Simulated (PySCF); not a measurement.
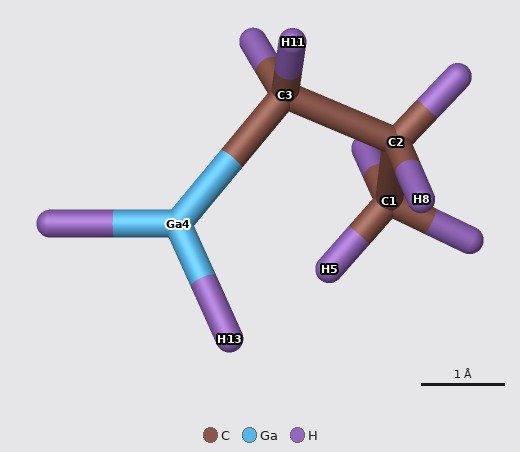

**Figure 1.** The starting structure (stick view, seen at a tilt; atoms are numbered from 1 in the order of the input). Sticks mark near contacts. Bond lengths as drawn: C–C 1.50 to 1.52 Å, C–Ga 2.08 Å, C–H 1.08 to 1.12 Å and Ga–H 1.56 to 1.61 Å.

## C3H9Ga: geometry relaxation

- system: C3H9Ga, SMILES CC[CH2][GaH2]
- method: PBE0-D3(BJ)/def2-SVP geometry optimisation, gas phase (PySCF 2.14.0)

Output:
```
step   0  E = -2043.83239025  max force = 0.023934
step   1  E = -2043.83805107  max force = 0.004823
step   2  E = -2043.83833818  max force = 0.002381
step   3  E = -2043.83842520  max force = 0.001395
step   4  E = -2043.83848915  max force = 0.000851
step   5  E = -2043.83850729  max force = 0.000630
step   6  E = -2043.83851876  max force = 0.000456
step   7  E = -2043.83851997  max force = 0.000370
optimisation converged
```

Trajectory as extended XYZ (Å, eV, eV/Å), 8 frames, from step=0 to step=7:
```
13
Properties=species:S:1:pos:R:3:forces:R:3 step=0 energy=-55615.51213
C    -1.2581    0.2276   -1.0221   -1.2267   1.2307   0.4406
C    -0.8425   -0.3381    0.3045    0.6694   0.2048  -0.0540
C     0.5682   -0.8907    0.2095    0.8245   0.8630   0.8856
Ga    1.8777    0.6877   -0.1154   -0.8294  -0.4173   0.3785
H    -0.5816    1.0391   -1.3382    0.0875   0.0649  -0.0510
H    -2.2801    0.6857   -0.9588    0.5423  -0.2634  -0.1837
H    -1.2700   -0.5134   -1.8016   -0.0011  -0.6618  -0.6473
H    -0.8534    0.4609    1.0646   -0.1900  -0.0354   0.0690
H    -1.5386   -1.1116    0.6305   -0.3536  -0.2811   0.1326
H     0.6561   -1.6331   -0.5769    0.0943  -0.3828  -0.5050
H     0.8278   -1.4184    1.1570    0.1818   0.2352  -0.2877
H     3.2700    0.6391   -0.8149    0.2135  -0.1881  -0.1338
H     1.4304    2.1482    0.3902   -0.0127  -0.3686  -0.0438
13
Properties=species:S:1:pos:R:3:forces:R:3 step=1 energy=-55615.66617
C    -1.3213    0.2523   -1.0279   -0.1024   0.0364  -0.0189
C    -0.8424   -0.3256    0.2927    0.1857  -0.0235  -0.0919
C     0.6028   -0.8193    0.2171    0.0374   0.1258  -0.0951
Ga    1.9003    0.6684   -0.0758   -0.0534  -0.2480  -0.0352
H    -0.6913    1.1055   -1.3400    0.0078  -0.0205  -0.0194
H    -2.3531    0.6292   -0.9600   -0.0172  -0.0067  -0.0207
H    -1.2908   -0.4986   -1.8351    0.0225   0.0243   0.0225
H    -0.9169    0.4547    1.0669   -0.0860  -0.0065   0.1058
H    -1.5143   -1.1453    0.6030   -0.0264   0.0199   0.0089
H     0.7180   -1.5671   -0.5913    0.0186   0.0534   0.0874
H     0.8834   -1.3420    1.1502    0.0765   0.0316  -0.0083
H     3.2948    0.4498   -0.7819   -0.0137  -0.0339   0.0208
H     1.5372    2.1211    0.4105   -0.0495   0.0478   0.0440
13
Properties=species:S:1:pos:R:3:forces:R:3 step=2 energy=-55615.67398
C    -1.3326    0.2566   -1.0285   -0.0062   0.0245   0.0110
C    -0.8390   -0.3212    0.2894    0.0632  -0.0262  -0.0173
C     0.6099   -0.8065    0.2144   -0.1224   0.0530  -0.0547
Ga    1.9027    0.6575   -0.0777    0.0726   0.0256  -0.0182
H    -0.7154    1.1185   -1.3417    0.0033  -0.0063  -0.0063
H    -2.3712    0.6160   -0.9614    0.0067  -0.0162   0.0076
H    -1.2885   -0.4911   -1.8369    0.0086  -0.0024  -0.0022
H    -0.9311    0.4506    1.0736   -0.0190  -0.0313   0.0293
H    -1.5042   -1.1479    0.5952   -0.0210   0.0024   0.0025
H     0.7320   -1.5553   -0.5882   -0.0076  -0.0212   0.0217
H     0.9019   -1.3229    1.1473    0.0272   0.0164   0.0129
H     3.2989    0.4129   -0.7689    0.0025  -0.0075   0.0121
H     1.5430    2.1160    0.4117   -0.0078  -0.0107   0.0017
13
Properties=species:S:1:pos:R:3:forces:R:3 step=3 energy=-55615.67635
C    -1.3400    0.2586   -1.0270    0.0135   0.0203   0.0104
C    -0.8411   -0.3219    0.2877    0.0093  -0.0087   0.0083
C     0.6090   -0.7976    0.2106   -0.0718   0.0307  -0.0307
Ga    1.9129    0.6568   -0.0828    0.0323   0.0359   0.0031
H    -0.7314    1.1276   -1.3371   -0.0018  -0.0021   0.0054
H    -2.3827    0.6043   -0.9585   -0.0004  -0.0072   0.0028
H    -1.2858   -0.4850   -1.8384    0.0002  -0.0067  -0.0049
H    -0.9433    0.4408    1.0802    0.0061  -0.0177  -0.0002
H    -1.5022   -1.1544    0.5885   -0.0037  -0.0063  -0.0081
H     0.7325   -1.5515   -0.5860   -0.0077  -0.0333   0.0003
H     0.9067   -1.3081    1.1453    0.0195   0.0109   0.0134
H     3.3141    0.3953   -0.7568    0.0011  -0.0053   0.0089
H     1.5576    2.1182    0.4025    0.0032  -0.0105  -0.0086
13
Properties=species:S:1:pos:R:3:forces:R:3 step=4 energy=-55615.67809
C    -1.3487    0.2636   -1.0233    0.0175   0.0044  -0.0012
C    -0.8443   -0.3257    0.2849   -0.0438  -0.0007   0.0320
C     0.6074   -0.7875    0.2053    0.0152  -0.0051  -0.0127
Ga    1.9234    0.6584   -0.0898   -0.0201   0.0028   0.0106
H    -0.7514    1.1437   -1.3227   -0.0047   0.0043   0.0088
H    -2.3969    0.5915   -0.9525   -0.0027   0.0012  -0.0019
H    -1.2817   -0.4708   -1.8425   -0.0050  -0.0014  -0.0026
H    -0.9568    0.4240    1.0881    0.0164   0.0040  -0.0107
H    -1.4983   -1.1678    0.5760    0.0066  -0.0047  -0.0158
H     0.7338   -1.5517   -0.5816   -0.0028  -0.0126  -0.0023
H     0.9134   -1.2871    1.1444    0.0050   0.0055   0.0039
H     3.3313    0.3655   -0.7347    0.0086   0.0048   0.0046
H     1.5753    2.1269    0.3768    0.0096  -0.0027  -0.0127
13
Properties=species:S:1:pos:R:3:forces:R:3 step=5 energy=-55615.67858
C    -1.3511    0.2681   -1.0205    0.0110  -0.0003  -0.0057
C    -0.8463   -0.3289    0.2840   -0.0324   0.0036   0.0228
C     0.6067   -0.7863    0.2034    0.0312  -0.0171  -0.0016
Ga    1.9259    0.6567   -0.0945   -0.0259  -0.0073   0.0051
H    -0.7576    1.1535   -1.3111   -0.0041   0.0040   0.0057
H    -2.4011    0.5900   -0.9489   -0.0023   0.0024  -0.0019
H    -1.2797   -0.4596   -1.8454   -0.0029   0.0012  -0.0002
H    -0.9608    0.4154    1.0917    0.0122   0.0052  -0.0065
H    -1.4980   -1.1750    0.5687    0.0067  -0.0017  -0.0116
H     0.7349   -1.5562   -0.5780   -0.0050  -0.0005  -0.0012
H     0.9157   -1.2792    1.1454    0.0000   0.0008  -0.0012
H     3.3403    0.3549   -0.7210    0.0048   0.0028   0.0050
H     1.5776    2.1298    0.3544    0.0068   0.0069  -0.0087
13
Properties=species:S:1:pos:R:3:forces:R:3 step=6 energy=-55615.67890
C    -1.3515    0.2756   -1.0164   -0.0018  -0.0028  -0.0037
C    -0.8485   -0.3335    0.2833   -0.0029   0.0073   0.0007
C     0.6058   -0.7881    0.2019    0.0234  -0.0160   0.0160
Ga    1.9252    0.6535   -0.1004   -0.0155  -0.0080  -0.0018
H    -0.7614    1.1671   -1.2939   -0.0013   0.0018   0.0003
H    -2.4032    0.5922   -0.9443   -0.0008   0.0016  -0.0011
H    -1.2754   -0.4424   -1.8495    0.0014   0.0020   0.0017
H    -0.9632    0.4042    1.0967    0.0001   0.0015   0.0010
H    -1.4985   -1.1837    0.5585   -0.0005   0.0018  -0.0017
H     0.7354   -1.5639   -0.5736   -0.0041   0.0103  -0.0037
H     0.9172   -1.2735    1.1473   -0.0028  -0.0053  -0.0066
H     3.3488    0.3410   -0.7011    0.0029   0.0016   0.0042
H     1.5757    2.1347    0.3196    0.0019   0.0042  -0.0053
13
Properties=species:S:1:pos:R:3:forces:R:3 step=7 energy=-55615.67893
C    -1.3502    0.2801   -1.0144   -0.0048  -0.0013  -0.0008
C    -0.8492   -0.3350    0.2834    0.0117   0.0057  -0.0084
C     0.6052   -0.7909    0.2022    0.0056  -0.0062   0.0190
Ga    1.9239    0.6503   -0.1025   -0.0025  -0.0035  -0.0042
H    -0.7603    1.1736   -1.2860    0.0003   0.0002  -0.0018
H    -2.4022    0.5959   -0.9428    0.0007  -0.0003   0.0000
H    -1.2724   -0.4337   -1.8509    0.0024   0.0011   0.0007
H    -0.9634    0.4001    1.0992   -0.0040  -0.0012   0.0034
H    -1.5002   -1.1858    0.5540   -0.0030   0.0019   0.0038
H     0.7342   -1.5673   -0.5728   -0.0029   0.0090  -0.0059
H     0.9164   -1.2755    1.1479   -0.0023  -0.0072  -0.0071
H     3.3525    0.3361   -0.6907    0.0006  -0.0015   0.0039
H     1.5721    2.1353    0.3017   -0.0018   0.0033  -0.0026
```

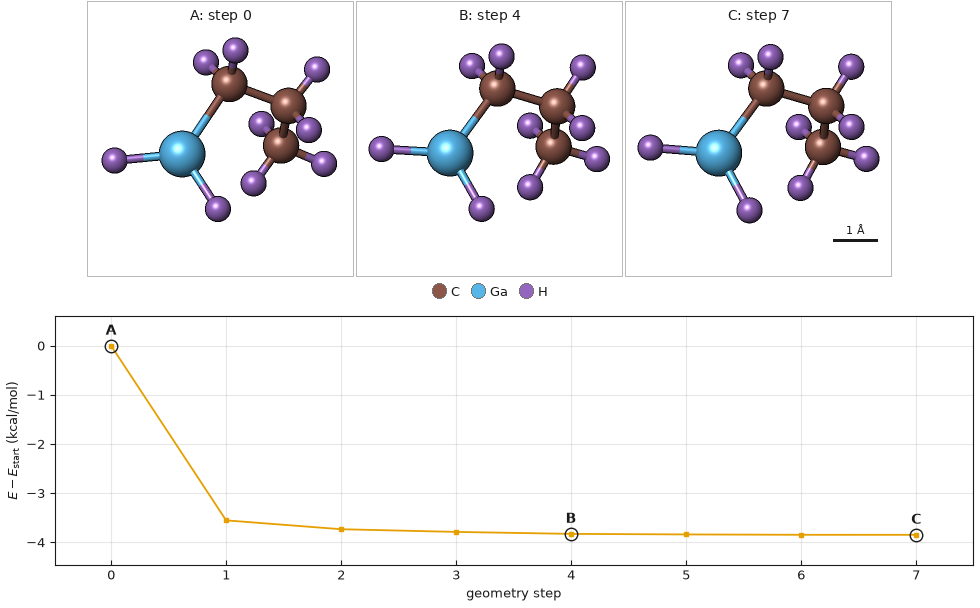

**Figure 2.** Frames of the relaxation (ball-and-stick view, seen at a tilt) above the curves, on which the letters mark them (steps are counted from 0).

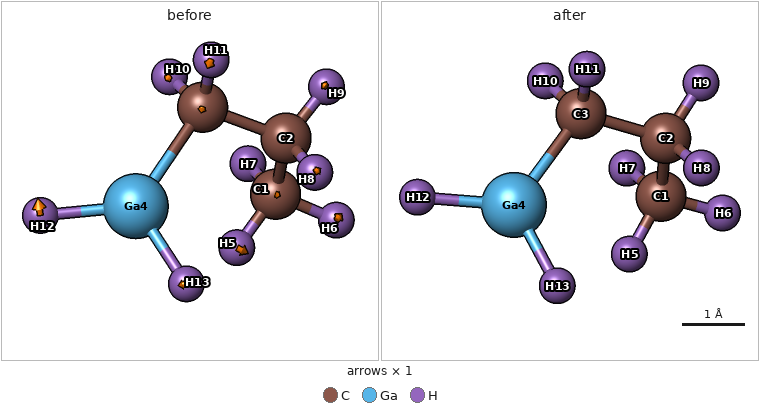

**Figure 3.** Before (left) and after (right) the relaxation, at one scale (ball-and-stick view, seen at a tilt). The orange arrows give the displacements, at true length. The atom that moves furthest after the best rigid fit is H12 (0.31 Å). Largest moves by element: H 0.31 Å, C 0.12 Å, Ga 0.05 Å. Distances before and after: C3–Ga4 2.077 → 1.977 Å, Ga4–H13 1.609 → 1.579 Å, C1–H7 1.076 → 1.102 Å, C1–H6 1.122 → 1.101 Å. Among the angles that change: C2–C3–Ga4 108.6° → 115.2°, C3–Ga4–H12 127.6° → 121.1°, Ga4–C3–H11 110.2° → 105.3°. The energy falls by 3.85 kcal/mol in 7 geometry steps. Largest force component: 1.2 eV/Å at the start, 0.019 eV/Å at the end. (Atoms are counted from 1 in the order of the input.)

This output came from the following input.

Input file:
```
{"job": {"xc": "PBE0", "basis": "def2-SVP", "d3": "d3bj", "grid": 1, "shake": 0.01, "kind": "geom"}, "charge": 0, "multiplicity": 1}
C     -1.258060     0.227570    -1.022140
C     -0.842450    -0.338060     0.304500
C      0.568210    -0.890710     0.209500
Ga     1.877700     0.687740    -0.115440
H     -0.581600     1.039050    -1.338160
H     -2.280140     0.685730    -0.958800
H     -1.270010    -0.513410    -1.801610
H     -0.853410     0.460900     1.064580
H     -1.538600    -1.111560     0.630510
H      0.656060    -1.633060    -0.576860
H      0.827780    -1.418360     1.157010
H      3.269950     0.639080    -0.814900
H      1.430400     2.148200     0.390230
```

The first line tells a small driver script what to run in PySCF; the rest is the geometry in Å.

Command:
```bash
OMP_NUM_THREADS=1 python <driver script> task.json out
```

Summary:

- outcome: converged
- total energy: −2043.838520 hartree
- dipole moment: 0.90 D
- point group: C1
- hardware: 1 CPU thread, shared host
- wall time: 43 s
- peak memory: 0.52 GiB

Hardware: one thread of Arm Neoverse V1. The machine was shared with other jobs.
